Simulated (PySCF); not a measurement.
## Run report: C12H8FeN2, NMR shielding calculation

System: C12H8FeN2.
Method: GIAO PBE0/pcSseg-1 NMR shielding, non-relativistic, gas phase (PySCF 2.14.0).

The geometry comes from this level: PBE0-D3(BJ)/def2-SVP. Figures and captions count atoms from 1; the log counts them from 0 in places.

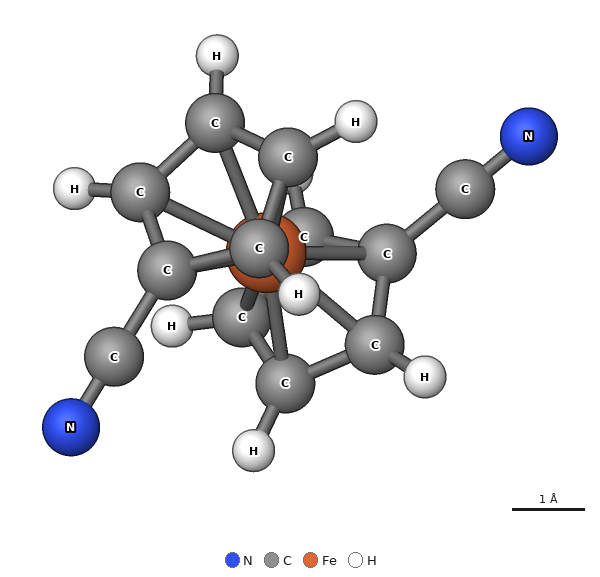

*The structure as given in the input (ball-and-stick view, seen at a tilt). Sticks mark near contacts.*

Bond lengths as drawn: C–C 1.42 to 1.44 Å, C–Fe 2.02 to 2.05 Å, C–H 1.09 Å and C–N 1.16 Å.

The input
```
{"job": {"kind": "nmr", "xc": "PBE0", "basis": "pcSseg-1", "pop": false}, "charge": 0, "multiplicity": 1}
N     -0.118893    -1.208090     3.854316
C     -0.118423    -0.429173     2.995259
C     -0.117474     0.518681     1.933560
C     -1.279345     1.071833     1.296596
C     -0.829159     1.929378     0.257806
C      0.596346     1.910647     0.243505
C      1.045202     1.043953     1.273856
N      1.401060     1.010312    -3.659229
C      0.922807     0.307026    -2.870849
C      0.333811    -0.549623    -1.898553
C     -1.073276    -0.721224    -1.669843
C     -1.222679    -1.622911    -0.582725
C      0.074852    -2.008646    -0.135549
C      1.041917    -1.352283    -0.940868
Fe    -0.144238     0.022380    -0.022574
H     -2.310268     0.851917     1.566086
H     -1.465608     2.482905    -0.430371
H      1.232089     2.434564    -0.469221
H      2.076166     0.798777     1.520296
H     -1.866837    -0.230455    -2.229484
H     -2.167535    -1.941919    -0.146190
H      0.287863    -2.658519     0.712380
H      2.123980    -1.421169    -0.850715
```

The first line tells a small driver script what to run in PySCF; the rest is the geometry in Å.

Hardware: 8 threads of Arm Neoverse V2, 24 GiB of memory available, shared host.

What the program printed
```
coarse grid: 99632 points
cycle   1  E = -1819.2076534112  dE =  1.672e+01  |g| = 7.210e+00  |ddm| = 6.723e+00
cycle   2  E = -1668.5625254258  dE =  1.506e+02  |g| = 3.050e+01  |ddm| = 5.523e+01
cycle   3  E = -1758.0163152825  dE = -8.945e+01  |g| = 2.196e+01  |ddm| = 2.715e+01
cycle   4  E = -1784.1424321637  dE = -2.613e+01  |g| = 1.788e+01  |ddm| = 7.709e+00
cycle   5  E = -1807.0807973216  dE = -2.294e+01  |g| = 1.384e+01  |ddm| = 1.519e+01
cycle   6  E = -1805.6764087921  dE =  1.404e+00  |g| = 1.196e+01  |ddm| = 6.816e+00
cycle   7  E = -1804.4590631470  dE =  1.217e+00  |g| = 1.122e+01  |ddm| = 7.819e+00
cycle   8  E = -1823.1862589839  dE = -1.873e+01  |g| = 9.096e+00  |ddm| = 5.387e+00
cycle   9  E = -1813.6439561870  dE =  9.542e+00  |g| = 8.653e+00  |ddm| = 5.437e+00
cycle  10  E = -1689.5132217289  dE =  1.241e+02  |g| = 1.775e+01  |ddm| = 9.564e+01
[... 51 cycles left out ...]
cycle  62  E = -1834.2113677356  dE = -3.647e-05  |g| = 4.435e-03  |ddm| = 1.644e-02
cycle  63  E = -1834.2113724080  dE = -4.672e-06  |g| = 2.012e-03  |ddm| = 6.560e-03
cycle  64  E = -1834.2113736712  dE = -1.263e-06  |g| = 6.426e-04  |ddm| = 2.766e-03
cycle  65  E = -1834.2113740148  dE = -3.436e-07  |g| = 6.157e-04  |ddm| = 1.706e-03
cycle  66  E = -1834.2113741682  dE = -1.533e-07  |g| = 2.708e-04  |ddm| = 8.984e-04
cycle  67  E = -1834.2113742797  dE = -1.116e-07  |g| = 1.478e-04  |ddm| = 1.151e-03
cycle  68  E = -1834.2113742940  dE = -1.431e-08  |g| = 6.463e-05  |ddm| = 3.854e-04
cycle  69  E = -1834.2113742958  dE = -1.799e-09  |g| = 4.105e-05  |ddm| = 1.297e-04
cycle  70  E = -1834.2113742962  dE = -3.406e-10  |g| = 5.487e-05  |ddm| = 7.173e-05
cycle  71  E = -1834.2113742965  dE = -3.770e-10  |g| = 2.286e-05  |ddm| = 3.887e-05
```

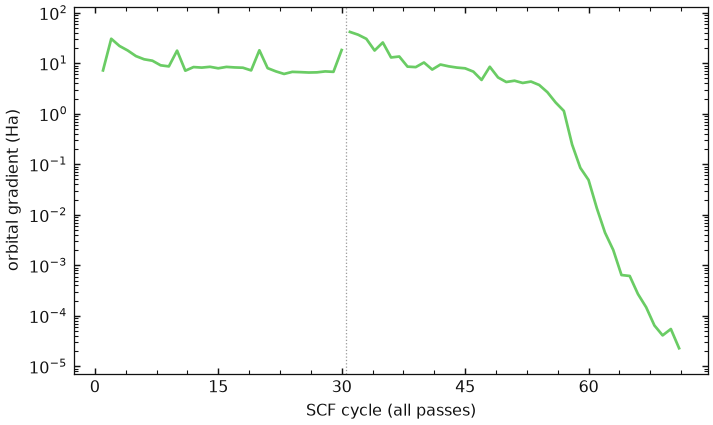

*Convergence of the self-consistent field: orbital gradient against the SCF cycle. The dotted line marks the change from a coarse to the final integration grid.*

The first 30 cycles use a coarse grid, the final grid takes over at cycle 31, and the field converges after 71 cycles in all.

```
converged SCF energy = -1834.2113742965

GIAO shielding tensors (ppm)
atom      isotropic    diamagn.    paramagn.     s11        s22        s33       span
  0 N      -49.425     341.132    -390.557   -226.386   -184.450    262.560    488.946
  1 C       60.946     258.025    -197.079    -59.691    -53.743    296.273    355.965
  2 C      128.223     259.064    -130.840     79.299    136.209    169.161     89.862
  3 C      106.092     248.798    -142.706     47.651    108.447    162.178    114.527
  4 C      109.170     251.798    -142.627     52.344    106.479    168.688    116.345
  5 C      104.065     251.106    -147.041     51.828     92.733    167.634    115.806
  6 C      105.884     247.449    -141.565     47.082    107.844    162.728    115.646
  7 N      -49.538     341.125    -390.663   -226.516   -184.901    262.803    489.319
  8 C       60.945     257.980    -197.036    -59.644    -53.785    296.263    355.906
  9 C      128.117     259.080    -130.963     79.180    135.990    169.181     90.001
 10 C      106.096     248.788    -142.692     47.604    108.504    162.179    114.575
 11 C      109.153     251.780    -142.627     52.283    106.477    168.700    116.417
 12 C      103.924     251.107    -147.183     51.778     92.344    167.649    115.871
 13 C      105.939     247.412    -141.473     47.157    107.817    162.841    115.683
 14 Fe   -4908.795    2050.004   -6958.799  -8141.617  -7399.117    814.347   8955.964
 15 H       27.104      32.518      -5.414     23.962     25.902     31.449      7.488
 16 H       27.154      32.186      -5.032     23.779     25.534     32.150      8.372
 17 H       27.330      32.682      -5.352     23.904     26.225     31.861      7.957
 18 H       26.824      32.638      -5.814     23.842     25.648     30.983      7.140
 19 H       27.108      32.526      -5.417     23.964     25.911     31.450      7.486
 20 H       27.149      32.190      -5.042     23.778     25.531     32.137      8.360
 21 H       27.337      32.697      -5.360     23.905     26.247     31.858      7.953
 22 H       26.826      32.641      -5.815     23.846     25.647     30.986      7.141
```

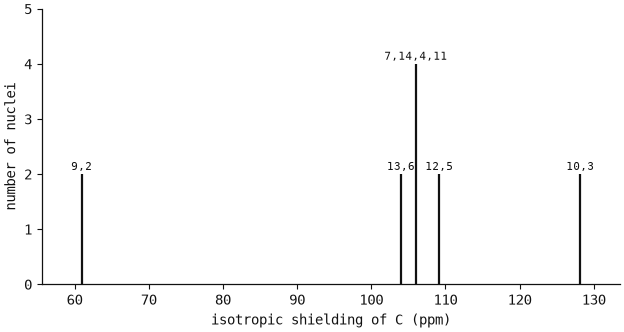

*Isotropic shieldings of the carbon nuclei in this fixed geometry, labelled by atom number; shielding grows to the right, so chemical shift grows to the left.*

The least shielded is C9 (60.9 ppm), the most shielded C3 (128.2 ppm).

Summary

| quantity | value |
| --- | --- |
| outcome | converged |
| total energy | −1834.211374 hartree |
| HOMO | −7.12 eV |
| LUMO | −1.40 eV |
| dipole moment | 1.92 D |
| isotropic shielding, N | −49.5 to −49.4 ppm |
| isotropic shielding, C | 60.9 to 128.2 ppm |
| isotropic shielding, Fe | −4908.8 ppm |
| isotropic shielding, H | 26.8 to 27.3 ppm |
| wall time | 3.9 min (CPU time 4.7 min) |
| peak memory | 5.3 GiB |
